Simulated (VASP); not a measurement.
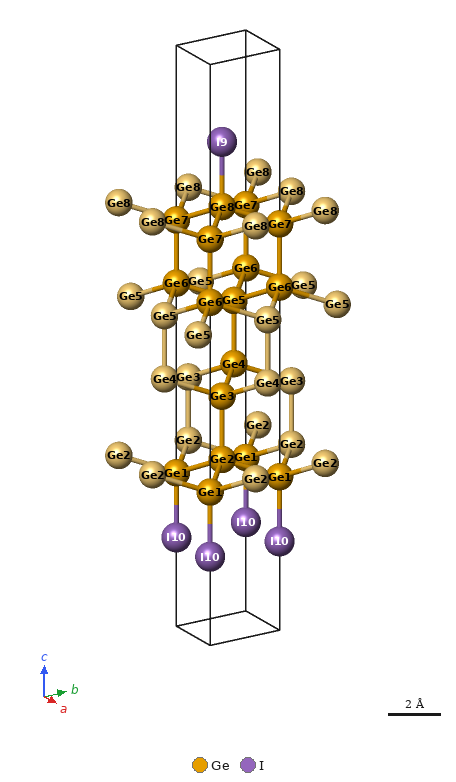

*The structure as given in the input (ball-and-stick view of the cell of the calculation, with the vacuum cut short, seen slightly off an axis; neighbours outside the cell are drawn fainter; atoms are numbered from 1 in the order of the input).*

Near neighbours in the crystal (not all of them lie inside the picture): Ge has 3 Ge at 2.49 Å and 1 I at 2.55 Å; Ge has 4 Ge at 2.49 Å; I has 1 Ge at 2.55 Å.

Geometry relaxation, with input and output: Ge$_{4}$I (part 1 of 5)

System: Ge$_{4}$I (slab, 10 atoms in the cell).
Method: Kohn-Sham DFT of a periodic cell, PBE, VASP PAW PBE potentials, recommended, no spin polarisation (VASP 6.6.1).

OSZICAR
```
N       E                     dE             d eps       ncg     rms          rms(c)
DAV:   1     0.175375086441E+04    0.17538E+04   -0.68203E+04  1531   0.386E+03
DAV:   2     0.326819647106E+03   -0.14269E+04   -0.13778E+04  1216   0.114E+03
DAV:   3    -0.407843311686E+01   -0.33090E+03   -0.31946E+03  1508   0.274E+02
DAV:   4    -0.380927398649E+02   -0.34014E+02   -0.33412E+02  1386   0.953E+01
DAV:   5    -0.398839529030E+02   -0.17912E+01   -0.17829E+01  1568   0.246E+01    0.847E+00
DAV:   6    -0.396659692343E+02    0.21798E+00   -0.58971E-01  1576   0.115E+01    0.516E+00
DAV:   7    -0.395586645619E+02    0.10730E+00   -0.56470E-01  1448   0.532E+00    0.470E-01
DAV:   8    -0.395632634834E+02   -0.45989E-02   -0.74791E-02  1416   0.516E+00    0.305E-01
DAV:   9    -0.395651906981E+02   -0.19272E-02   -0.18648E-02  1424   0.212E+00    0.207E-01
DAV:  10    -0.395662280316E+02   -0.10373E-02   -0.75832E-03  1392   0.159E+00    0.106E-01
DAV:  11    -0.395666278188E+02   -0.39979E-03   -0.36113E-03  1648   0.103E+00    0.432E-02
DAV:  12    -0.395667151253E+02   -0.87307E-04   -0.12333E-03  1472   0.508E-01    0.193E-02
DAV:  13    -0.395667664665E+02   -0.51341E-04   -0.52857E-04  1274   0.315E-01    0.211E-02
DAV:  14    -0.395668376561E+02   -0.71190E-04   -0.29387E-04  1453   0.219E-01    0.946E-03
DAV:  15    -0.395669786818E+02   -0.14103E-03   -0.11681E-04  1362   0.138E-01    0.571E-03
DAV:  16    -0.395670445709E+02   -0.65889E-04   -0.47370E-05  1386   0.915E-02    0.432E-03
DAV:  17    -0.395670928264E+02   -0.48256E-04   -0.34489E-05  1496   0.551E-02    0.291E-03
DAV:  18    -0.395671463750E+02   -0.53549E-04   -0.34128E-06  1090   0.423E-02    0.159E-03
DAV:  19    -0.395671808073E+02   -0.34432E-04   -0.22631E-06   981   0.118E-02    0.109E-03
DAV:  20    -0.395672191209E+02   -0.38314E-04   -0.19525E-06   951   0.113E-02    0.510E-04
DAV:  21    -0.395672312805E+02   -0.12160E-04   -0.88644E-07   911   0.724E-03    0.384E-04
DAV:  22    -0.395672333592E+02   -0.20787E-05   -0.16850E-07   893   0.455E-03    0.198E-04
DAV:  23    -0.395672344968E+02   -0.11376E-05   -0.91836E-08   772   0.263E-03    0.153E-04
DAV:  24    -0.395672346049E+02   -0.10808E-06   -0.71068E-08   773   0.308E-03
   1 F= -.39567235E+02 E0= -.39566897E+02  d E =-.395672E+02
       N       E                     dE             d eps       ncg     rms          rms(c)
DAV:   1    -0.395683450730E+02   -0.11106E-02   -0.78638E-01  1413   0.375E+00    0.134E-01
DAV:   2    -0.395695119547E+02   -0.11669E-02   -0.13056E-02  1666   0.658E-01    0.462E-02
DAV:   3    -0.395695316499E+02   -0.19695E-04   -0.45822E-04  1725   0.190E-01    0.272E-02
DAV:   4    -0.395695432036E+02   -0.11554E-04   -0.17191E-04  1397   0.124E-01    0.187E-02
DAV:   5    -0.395695422295E+02    0.97414E-06   -0.13424E-05  1520   0.157E-01    0.917E-03
DAV:   6    -0.395695439451E+02   -0.17156E-05   -0.10249E-05  1592   0.250E-02    0.293E-03
DAV:   7    -0.395695443653E+02   -0.42024E-06   -0.25880E-06  1039   0.606E-02
   2 F= -.39569544E+02 E0= -.39569219E+02  d E =-.230976E-02
       N       E                     dE             d eps       ncg     rms          rms(c)
DAV:   1    -0.395695645951E+02   -0.20650E-04   -0.82606E-02  1413   0.122E+00    0.428E-02
DAV:   2    -0.395696856005E+02   -0.12101E-03   -0.13589E-03  1669   0.213E-01    0.148E-02
DAV:   3    -0.395696879442E+02   -0.23437E-05   -0.48004E-05  1661   0.626E-02    0.849E-03
DAV:   4    -0.395696895739E+02   -0.16297E-05   -0.19460E-05  1384   0.411E-02    0.596E-03
DAV:   5    -0.395696900068E+02   -0.43289E-06   -0.14083E-06   863   0.560E-02
   3 F= -.39569690E+02 E0= -.39569370E+02  d E =-.245540E-02
       N       E                     dE             d eps       ncg     rms          rms(c)
DAV:   1    -0.395700420431E+02   -0.35247E-03   -0.88237E-02  1319   0.126E+00    0.622E-02
DAV:   2    -0.395702203494E+02   -0.17831E-03   -0.18979E-03  1658   0.238E-01    0.279E-02
DAV:   3    -0.395702291467E+02   -0.87973E-05   -0.12176E-04  1384   0.158E-01    0.972E-03
DAV:   4    -0.395702292773E+02   -0.13066E-06   -0.12950E-05  1341   0.482E-02    0.568E-03
DAV:   5    -0.395702302253E+02   -0.94794E-06   -0.60057E-06  1314   0.388E-02
   4 F= -.39570230E+02 E0= -.39569877E+02  d E =-.540218E-03
       N       E                     dE             d eps       ncg     rms          rms(c)
DAV:   1    -0.395703515135E+02   -0.12224E-03   -0.30408E-02  1319   0.743E-01    0.397E-02
DAV:   2    -0.395704147175E+02   -0.63204E-04   -0.67494E-04  1666   0.141E-01    0.158E-02
DAV:   3    -0.395704186536E+02   -0.39361E-05   -0.48021E-05  1400   0.102E-01    0.593E-03
DAV:   4    -0.395704188718E+02   -0.21818E-06   -0.46236E-06  1240   0.349E-02
   5 F= -.39570419E+02 E0= -.39570046E+02  d E =-.728865E-03
       N       E                     dE             d eps       ncg     rms          rms(c)
DAV:   1    -0.395702605546E+02    0.15810E-03   -0.12100E-01  1316   0.148E+00    0.749E-02
DAV:   2    -0.395704983682E+02   -0.23781E-03   -0.25531E-03  1666   0.284E-01    0.325E-02
DAV:   3    -0.395705145215E+02   -0.16153E-04   -0.21208E-04  1392   0.210E-01    0.118E-02
DAV:   4    -0.395705143244E+02    0.19715E-06   -0.18520E-05  1400   0.806E-02    0.719E-03
DAV:   5    -0.395705162083E+02   -0.18840E-05   -0.14203E-05  1637   0.371E-02    0.427E-03
DAV:   6    -0.395705164139E+02   -0.20556E-06   -0.14980E-06   815   0.298E-02
   6 F= -.39570516E+02 E0= -.39570113E+02  d E =-.826407E-03
       N       E                     dE             d eps       ncg     rms          rms(c)
DAV:   1    -0.395704984757E+02    0.17733E-04   -0.13770E-02  1313   0.499E-01    0.228E-02
DAV:   2    -0.395705257240E+02   -0.27248E-04   -0.29403E-04  1666   0.951E-02    0.122E-02
DAV:   3    -0.395705267700E+02   -0.10460E-05   -0.21439E-05  1392   0.652E-02    0.442E-03
DAV:   4    -0.395705264150E+02    0.35503E-06   -0.16473E-06   842   0.267E-02
   7 F= -.39570526E+02 E0= -.39570133E+02  d E =-.836408E-03
       N       E                     dE             d eps       ncg     rms          rms(c)
DAV:   1    -0.395705243861E+02    0.23839E-05   -0.15078E-03  1319   0.165E-01    0.779E-03
DAV:   2    -0.395705275463E+02   -0.31602E-05   -0.33680E-05  1658   0.321E-02    0.415E-03
DAV:   3    -0.395705278413E+02   -0.29496E-06   -0.26384E-06   946   0.221E-02
   8 F= -.39570528E+02 E0= -.39570130E+02  d E =-.837835E-03
       N       E                     dE             d eps       ncg     rms          rms(c)
DAV:   1    -0.395705354133E+02   -0.78670E-05   -0.58430E-02  1382   0.109E+00    0.284E-02
DAV:   2    -0.395706312243E+02   -0.95811E-04   -0.99722E-04  1648   0.270E-01    0.113E-02
DAV:   3    -0.395706383821E+02   -0.71579E-05   -0.97470E-05  1477   0.156E-01    0.662E-03
DAV:   4    -0.395706395821E+02   -0.12000E-05   -0.17619E-05  1285   0.891E-02    0.374E-03
DAV:   5    -0.395706407981E+02   -0.12160E-05   -0.11808E-05  1132   0.454E-02    0.151E-03
DAV:   6    -0.395706411605E+02   -0.36236E-06   -0.43056E-06   894   0.316E-02
   9 F= -.39570641E+02 E0= -.39570246E+02  d E =-.113319E-03
```

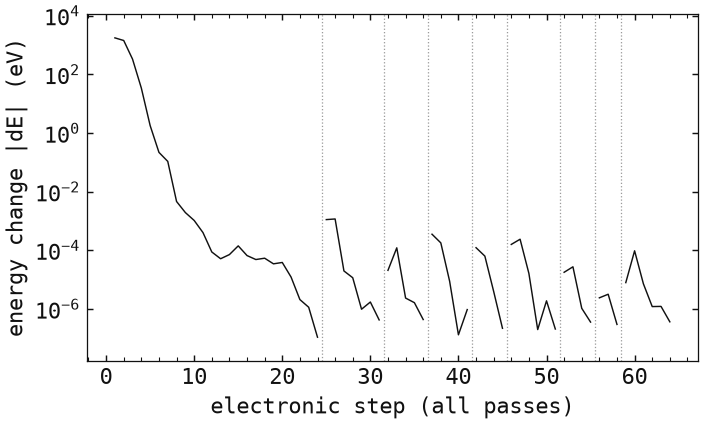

*Convergence of the self-consistent field: energy change |dE| against the electronic step. Each stretch between dotted lines is the SCF of one geometry step of a relaxation.*

The 9 ionic steps take 3 to 24 electronic steps each.

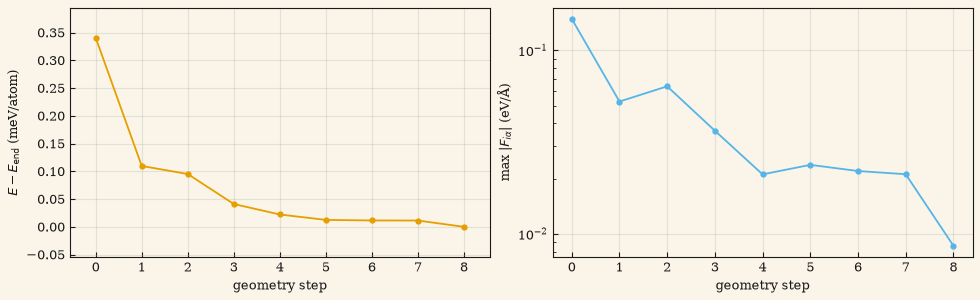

*Progress of the relaxation, step by step (steps are counted from 0).*

The largest moves, 0.012 Å, are those of Ge2 and Ge7. Largest moves by element: Ge 0.012 Å, I 0.010 Å. The cell doesn't change. Among the contacts that change: Ge1–Ge2 2.492 → 2.485 Å, Ge2–Ge3 2.493 → 2.499 Å. After 8 geometry steps the energy has fallen by 0.3 meV per atom. The largest force component goes from 0.15 to 0.0086 eV/Å. (Atoms are counted from 1 in the order of the input.)

Parts of OUTCAR
```
PREC = Accurate
   ENCUT = 700
   EDIFF = 1E-6
   ISMEAR = 0
   LREAL = False
   LASPH = True
   NELM = 120
   ISIF = 2
   GGA = PE
   IBRION = 2
   NSW = 90
   EDIFFG = -0.01

 ion  position               nearest neighbor table
   1  0.000  0.000  0.319-   2 2.49   2 2.49   2 2.49  10 2.55
   2  0.667  0.333  0.347-   1 2.49   1 2.49   1 2.49   3 2.49
   3  0.667  0.333  0.431-   4 2.49   4 2.49   4 2.49   2 2.49
   4  0.333  0.667  0.458-   3 2.49   3 2.49   5 2.49   3 2.49
   5  0.333  0.667  0.542-   6 2.49   4 2.49   6 2.49   6 2.49
   6  0.000  0.000  0.569-   5 2.49   5 2.49   5 2.49   7 2.49
   7  0.000  0.000  0.653-   8 2.49   8 2.49   8 2.49   6 2.49
   8  0.667  0.333  0.681-   7 2.49   7 2.49   7 2.49   9 2.55
   9  0.667  0.333  0.766-   8 2.55
  10  0.000  0.000  0.234-   1 2.55

  LATTYP: Found a hexagonal cell.
 ALAT       =     4.0702056100
 C/A-ratio  =     7.3462550213

  Lattice vectors:

 A1 = (   4.0702056100,   0.0000000000,   0.0000000000)
 A2 = (  -2.0351028600,   3.5249014400,   0.0000000000)
 A3 = (   0.0000000000,   0.0000000000,  29.9007684000)

Analysis of symmetry for initial positions (statically):
=====================================================================
 Subroutine PRICEL returns:
 Original cell was already a primitive cell.

 Routine SETGRP: Setting up the symmetry group for a
 hexagonal supercell.

 Subroutine GETGRP returns: Found 12 space group operations
 (whereof  6 operations were pure point group operations)
 out of a pool of 24 trial point group operations.

The static configuration has the point symmetry C_3v.
 The point group associated with its full space group is D_3d.

Analysis of symmetry for dynamics (positions and initial velocities):
=====================================================================
 Subroutine PRICEL returns:
 Original cell was already a primitive cell.

 Routine SETGRP: Setting up the symmetry group for a
 hexagonal supercell.

 Subroutine GETGRP returns: Found 12 space group operations
 (whereof  6 operations were pure point group operations)
 out of a pool of 24 trial point group operations.

The dynamic configuration has the point symmetry C_3v.
 The point group associated with its full space group is D_3d.

 Subroutine INISYM returns: Found 12 space group operations
 (whereof  6 operations are pure point group operations),
 and found     1 'primitive' translations

----------------------------------------------------------------------------------------

                                     Primitive cell

  volume of cell :     428.9885

  direct lattice vectors                    reciprocal lattice vectors
     4.070205610  0.000000000  0.000000000     0.245687834  0.141847942  0.000000000
    -2.035102860  3.524901440  0.000000000     0.000000000  0.283695875  0.000000000
     0.000000000  0.000000000 29.900768400     0.000000000  0.000000000  0.033443957

  length of vectors
     4.070205610  4.070205623 29.900768400     0.283695876  0.283695875  0.033443957

  position of ions in fractional coordinates (direct lattice)
     0.000000000  0.000000000  0.319389790
     0.666667000  0.333333000  0.347174670
     0.666667000  0.333333000  0.430536100
     0.333333000  0.666667000  0.458320980
     0.333333000  0.666667000  0.541679020
     0.000000000  0.000000000  0.569463900
     0.000000000  0.000000000  0.652825330
     0.666667000  0.333333000  0.680610210
     0.666667000  0.333333000  0.765892300
     0.000000000  0.000000000  0.234107700

  ion indices of the primitive-cell ions
   primitive index   ion index
                 1           1
                 2           2
                 3           3
                 4           4
                 5           5
                 6           6
                 7           7
                 8           8
                 9           9
                10          10

----------------------------------------------------------------------------------------

 KPOINTS: regular mesh

Automatic generation of k-mesh.
 Grid dimensions read from file:
 generate k-points for:    7    7    1

 Generating k-lattice:

  Cartesian coordinates                     Fractional coordinates (reciprocal lattice)
     0.035098262  0.020263992  0.000000000     0.142857143  0.000000000  0.000000000
     0.000000000  0.040527982  0.000000000     0.000000000  0.142857143  0.000000000
     0.000000000  0.000000000  0.033443957     0.000000000  0.000000000  1.000000000

  Length of vectors
     0.040527982  0.040527982  0.033443957

  Shift w.r.t. Gamma in fractional coordinates (k-lattice)
     0.000000000  0.000000000  0.000000000

 Subroutine IBZKPT returns following result:
 ===========================================

 Found      8 irreducible k-points:

 Following reciprocal coordinates:
            Coordinates               Weight
  0.000000  0.000000  0.000000      1.000000
  0.142857  0.000000  0.000000      6.000000
  0.285714  0.000000  0.000000      6.000000
  0.428571  0.000000  0.000000      6.000000
  0.142857  0.142857  0.000000      6.000000
  0.285714  0.142857  0.000000     12.000000
  0.428571  0.142857  0.000000      6.000000
  0.285714  0.285714  0.000000      6.000000
   k-points           NKPTS =      8   k-points in BZ     NKDIM =      8   number of bands    NBANDS=     75
   number of dos      NEDOS =    301   number of ions     NIONS =     10
   total plane-waves  NPLWV = 349920
   dimension x,y,z NGX =    36 NGY =   36 NGZ =  270
   dimension x,y,z NGXF=    72 NGYF=   72 NGZF=  540
   ions per type =               8   2
   NGX,Y,Z   is equivalent  to a cutoff of  14.70, 14.70, 15.01 a.u.
   NGXF,Y,Z  is equivalent  to a cutoff of  29.41, 29.41, 30.02 a.u.
 SYSTEM =  unknown system
   PREC   = accura    normal or accurate (medium, high low for compatibility)
   ISTART =      0    job   : 0-new  1-cont  2-samecut
   ICHARG =      2    charge: 1-file 2-atom 10-const
   ISPIN  =      1    spin polarized calculation?
   LNONCOLLINEAR =      F non collinear calculations
   LSORBIT =      F    spin-orbit coupling
   LASPH  =      T    aspherical Exc in radial PAW
   ENCUT  =  700.0 eV  51.45 Ry    7.17 a.u.   8.78  8.78 64.50*2*pi/ulx,y,z
   NELM   =    120;   NELMIN=  2; NELMDL= -5     # of ELM steps
   EDIFF  = 0.1E-05   stopping-criterion for ELM
   LREAL  =      F    real-space projection
   EDIFFG = -.1E-01   stopping-criterion for IOM
   NSW    =     90    number of steps for IOM
   IBRION =      2    ionic relax: 0-MD 1-quasi-New 2-CG
   NFREE  =      1    steps in history (QN), initial steepest desc. (CG)
   ISIF   =      2    stress and relaxation
   ISYM   =      2    0-nonsym 1-usesym 2-fastsym
   POTIM  = 0.5000    time-step for ionic-motion
   TEBEG  =    0.0;   TEEND  =   0.0 temperature during run
   PSTRESS=    0.0 pullay stress
   NELECT =     126.0000    total number of electrons
   NUPDOWN=      -1.0000    fix difference up-down
   EMIN   =  10.00;   EMAX   =-10.00  energy-range for DOS
   EFERMI =   0.00;   METHOD = LEGACY
   ISMEAR =     0;   SIGMA  =   0.03  broadening in eV -4-tet -1-fermi 0-gaus
   EFERMI_NEDOS =   21; number of points for ismear=-14 and -15
   IALGO  =     38    algorithm
   IMIX   =      4    mixing-type and parameters
     AMIX     =   0.40;   BMIX     =  1.00
     AMIX_MAG =   1.60;   BMIX_MAG =  1.00
  volume/ion in A,a.u.               =      42.90       289.50
  Fermi-wavevector in a.u.,A,eV,Ry     =   1.088219  2.056436 16.112310  1.184221
  Thomas-Fermi vector in A             =   2.224396
   LORBIT       =      0    0 simple, 1 ext, 2 COOP (PROOUT), +10 PAW based schemes
   GGA     = PE    functional components
   LHFCALC =     F    Hartree Fock is set to
   AEXX    =    0.0000 exact exchange contribution
   IVDW    =     0    specifies the selected vdW correction
   LEPSILON=     F    determine dielectric tensor
   LRPA    =     F    only Hartree local field effects (RPA)
 conjugate gradient relaxation of ions
 non-spin polarized calculation
 Gauss-broadening in eV      SIGMA  =   0.03
  energy-cutoff  :      700.00
  volume of cell :      428.99
 maximum number of plane-waves:     18063
 NGX is ok and might be reduce to    36
   NGX = 17   NGY = 17   NGZ =129

 dipolmoment           0.000000      0.000000     -0.000000 electrons x Angstroem

--------------------------------------- Ionic step        1  -------------------------------------------

 number of electron     126.0000062 magnetization

 Free energy of the ion-electron system (eV)
  ---------------------------------------------------
  ext. energy  EPLUGINS =         0.00000000
  ---------------------------------------------------
  free energy    TOTEN  =       -39.56723460 eV

  energy without entropy =      -39.56655854  energy(sigma->0) =      -39.56689657

------------------------ aborting loop because EDIFF is reached ----------------------------------------
```

Time and hardware: the PBE relaxation behind this (10 atoms in its input) took 13 min on 4 MPI ranks of Intel Xeon Platinum 8488C (Sapphire Rapids). Command: `mpirun -np 4 vasp_std > vasp.out`. The host was shared with other jobs, which can slow a run.
